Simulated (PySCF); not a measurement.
**Run report: C₄H₅F₃, spin–spin coupling calculation**

- system: C₄H₅F₃
- method: PBE0/6-311G** indirect spin-spin coupling, non-relativistic, gas phase (PySCF 2.14.0)

The geometry comes from this level: GFN2-xTB. Figures and captions count atoms from 1; the log counts them from 0 in places.

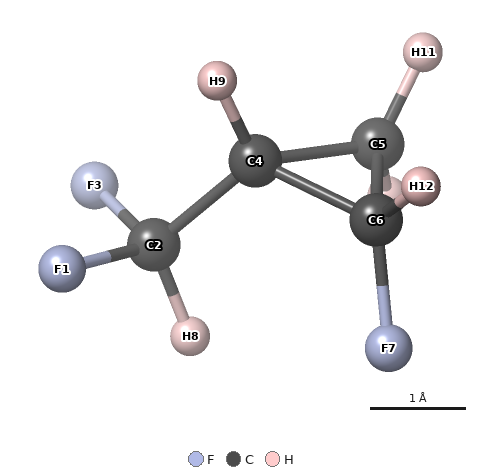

*The structure (ball-and-stick view, seen at a tilt; atoms are numbered from 1 in the order of the input).*

Bond lengths as drawn: C–C 1.49 to 1.51 Å, C–F 1.35 to 1.36 Å and C–H 1.08 to 1.10 Å.

**Results in brief**

```json
{"quantity": "outcome", "value": "converged"}
{"quantity": "total energy", "value": "−454.579273 hartree"}
{"quantity": "HOMO", "value": "−8.62 eV"}
{"quantity": "LUMO", "value": "1.18 eV"}
{"quantity": "dipole moment", "value": "2.54 D"}
{"quantity": "hardware", "value": "1 CPU thread, shared host"}
{"quantity": "wall time", "value": "16 s"}
{"quantity": "peak memory", "value": "0.78 GiB"}
```

Settings chosen away from the usual ones: PBE0/6-311G**.

**Input file**
```
{"job": {"kind": "j", "xc": "PBE0", "basis": "6-311G**"}, "charge": 0, "multiplicity": 1}
F      2.171959     0.281278    -1.124970
C      1.048617    -0.431459    -0.868785
F      1.450632    -1.723394    -0.744585
C      0.395856     0.046450     0.400031
C     -0.999786    -0.429289     0.714146
C     -0.769989     0.987224     0.313724
F     -1.187810     1.371019    -0.922640
H      0.393456    -0.366346    -1.750388
H      1.098046     0.178362     1.213155
H     -1.474456    -1.076199    -0.007726
H     -1.253429    -0.645340     1.739062
H     -0.871899     1.807009     1.012948
```

The first line tells a small driver script what to run in PySCF; the rest is the geometry in Å.

Launch command:
```bash
OMP_NUM_THREADS=1 python <driver script> task.json out
```

**Output**
```
coarse grid: 10704 points
cycle   1  E = -454.4603894594  dE =  1.088e+00  |g| = 8.098e-01  |ddm| = 2.742e+00
cycle   2  E = -454.3662142432  dE =  9.418e-02  |g| = 1.159e+00  |ddm| = 1.262e+00
cycle   3  E = -454.5650256640  dE = -1.988e-01  |g| = 7.033e-02  |ddm| = 7.676e-01
cycle   4  E = -454.5657424828  dE = -7.168e-04  |g| = 3.859e-02  |ddm| = 6.997e-02
cycle   5  E = -454.5660765185  dE = -3.340e-04  |g| = 5.119e-03  |ddm| = 3.120e-02
cycle   6  E = -454.5660809350  dE = -4.416e-06  |g| = 2.303e-03  |ddm| = 4.862e-03
final grid: 106504 points
cycle   7  E = -454.5792620624  dE = -5.268e-05  |g| = 7.335e-03  |ddm| = 2.771e-02
cycle   8  E = -454.5792531140  dE =  8.948e-06  |g| = 1.047e-02  |ddm| = 1.233e-02
cycle   9  E = -454.5792730937  dE = -1.998e-05  |g| = 8.190e-04  |ddm| = 7.050e-03
cycle  10  E = -454.5792731994  dE = -1.057e-07  |g| = 2.260e-04  |ddm| = 7.724e-04
cycle  11  E = -454.5792732080  dE = -8.584e-09  |g| = 4.969e-05  |ddm| = 1.699e-04
cycle  12  E = -454.5792732084  dE = -4.713e-10  |g| = 1.754e-05  |ddm| = 4.629e-05
```

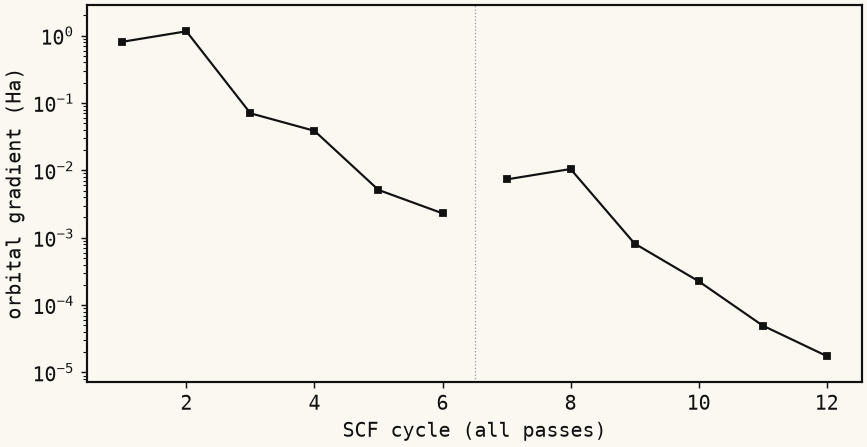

*Convergence of the self-consistent field: orbital gradient against the SCF cycle. The dotted line marks the change from a coarse to the final integration grid.*

The first 6 cycles use a coarse grid, the final grid takes over at cycle 7, and the field converges after 12 cycles in all.

```
converged SCF energy = -454.5792732084

Indirect spin-spin couplings (Hz)
  i      j    bonds     total        FC       PSO       DSO        SD
  0 F    1 C    1   -279.873  -281.609   -11.316     1.108    11.945
  0 F    2 F    2    258.982    54.602   117.775    -0.482    87.087
  0 F    3 C    2     26.486    28.222    -2.558     0.117     0.705
  0 F    4 C    3      3.789     4.821    -1.470    -0.327     0.766
  0 F    5 C    3     -0.813    -1.012     0.300    -0.074    -0.027
  0 F    6 F    4     -0.400     2.320    -2.292    -0.178    -0.251
  0 F    7 H    2     48.475    51.940     0.898    -0.659    -3.704
  0 F    8 H    3      8.821     9.428    -0.454     0.258    -0.412
  0 F    9 H    4     -2.756    -1.687     0.196    -1.212    -0.053
  0 F   10 H    4      1.237     1.703     0.784    -1.384     0.134
  0 F   11 H    4      0.502     0.539     0.887    -0.782    -0.143
  1 C    2 F    1   -275.675  -278.930   -10.139     1.106    12.288
  1 C    3 C    1     59.557    60.779    -1.601     0.379         -
  1 C    4 C    2     -0.844    -0.749    -0.149     0.054         -
  1 C    5 C    2     -1.534    -1.522    -0.082     0.070         -
  1 C    6 F    3     11.020    12.638    -2.095     0.264     0.212
  1 C    7 H    1    167.748   166.957    -0.830     1.621         -
  1 C    8 H    2     -5.609    -5.540    -0.187     0.118         -
  1 C    9 H    3      8.491     8.410    -0.232     0.313         -
  1 C   10 H    3      4.721     4.736     0.262    -0.277         -
  1 C   11 H    3      0.661     0.667     0.273    -0.279         -
  2 F    3 C    2     23.493    24.573    -2.144     0.112     0.952
  2 F    4 C    3      1.250     1.407    -0.386     0.004     0.224
  2 F    5 C    3      7.807     8.844    -0.862    -0.261     0.086
  2 F    6 F    4     -4.654    -0.376    -3.380    -0.840    -0.058
  2 F    7 H    2     50.619    54.293     0.680    -0.655    -3.699
  2 F    8 H    3      1.502     1.535     0.378    -0.296    -0.115
  2 F    9 H    4      1.381     0.198     0.979     0.409    -0.206
  2 F   10 H    4      0.333     0.497     0.635    -0.689    -0.109
  2 F   11 H    4      3.721     3.944     0.959    -1.472     0.290
  3 C    4 C    1     11.988    12.099    -0.364     0.253         -
  3 C    5 C    1     15.630    16.601    -1.277     0.306         -
  3 C    6 F    2      5.570     4.841     1.150    -0.039    -0.382
  3 C    7 H    2      4.472     4.551    -0.150     0.071         -
  3 C    8 H    1    150.833   149.103     0.453     1.277         -
  3 C    9 H    2     -3.071    -3.267     0.326    -0.130         -
  3 C   10 H    2     -2.857    -3.045     0.372    -0.184         -
  3 C   11 H    2      0.565     0.614     0.126    -0.176         -
  4 C    5 C    1     18.261    19.472    -1.475     0.263         -
  4 C    6 F    2      6.550     7.434     0.034    -0.125    -0.794
  4 C    7 H    3      0.516     0.415     0.015     0.086         -
  4 C    8 H    2     -2.629    -2.783     0.379    -0.225         -
  4 C    9 H    1    148.617   146.954     0.666     0.996         -
  4 C   10 H    1    151.477   149.827     0.741     0.909         -
  4 C   11 H    2      1.317     1.429     0.203    -0.315         -
  5 C    6 F    1   -270.522  -305.605    19.069     0.931    15.081
  5 C    7 H    3      1.537     1.460    -0.084     0.160         -
  5 C    8 H    2     -0.073    -0.154     0.157    -0.076         -
  5 C    9 H    2     -4.870    -4.834     0.112    -0.148         -
  5 C   10 H    2     -0.231    -0.253     0.192    -0.170         -
  5 C   11 H    1    184.124   183.392    -0.545     1.278         -
  6 F    7 H    4      2.068     1.569    -0.969     1.710    -0.243
  6 F    8 H    3      1.179     1.844     1.337    -1.820    -0.182
  6 F    9 H    3     17.853    17.040     1.542     0.110    -0.840
  6 F   10 H    3      7.817     8.455     1.467    -1.913    -0.192
  6 F   11 H    2     59.446    53.485    10.123    -1.202    -2.961
  7 H    8 H    3      6.114     6.524     2.227    -2.637         -
  7 H   10 H    4     -0.513    -0.328     1.392    -1.578         -
  7 H   11 H    4     -0.518    -0.263     1.365    -1.620         -
  8 H    9 H    3      6.328     6.621     2.240    -2.533         -
  8 H   10 H    3      9.533     9.472     0.183    -0.122         -
  8 H   11 H    3      5.394     5.321     0.110    -0.037         -
  9 H   10 H    2     -9.364    -9.218     2.589    -2.735         -
  9 H   11 H    3      2.026     2.445     2.267    -2.686         -
 10 H   11 H    3      4.912     4.930     0.359    -0.377         -
```

Hardware used: one thread of AMD EPYC 9R14. The machine was shared with other jobs.
